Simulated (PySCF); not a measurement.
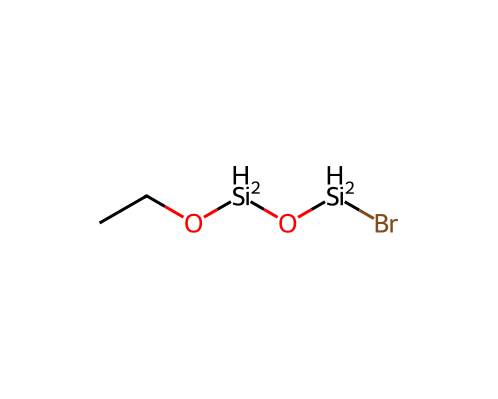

The geometry was computed by an optimisation with GFN2-xTB. No frequency run is at hand to confirm it as a minimum. Method: B3LYP/def2-SVPD, gas phase (PySCF 2.14.0). Excitations: vertical, linear response.

Give the lowest vertical singlet excitation at this level.

Answer. 6.92 eV.

What is the dipole moment?

Answer. 2.49 D.

Give the HOMO energy (Kohn–Sham orbital) at this level.

Answer. −7.98 eV.

Give the LUMO energy (Kohn–Sham orbital) at this level.

Answer. −0.07 eV.

The geometry is semi-empirical. Around Br, Si such bond lengths and angles can be off by a tenth of an ångström or more and by several degrees, and values that hang on the shape move with them.

Time and hardware: the TDDFT B3LYP/def2-SVPD run behind this (16 atoms in its input) took 77 s (wall time) on one thread of Arm Neoverse V1, with a peak memory of 0.98 GiB. The host was shared with other jobs, which can slow a run.
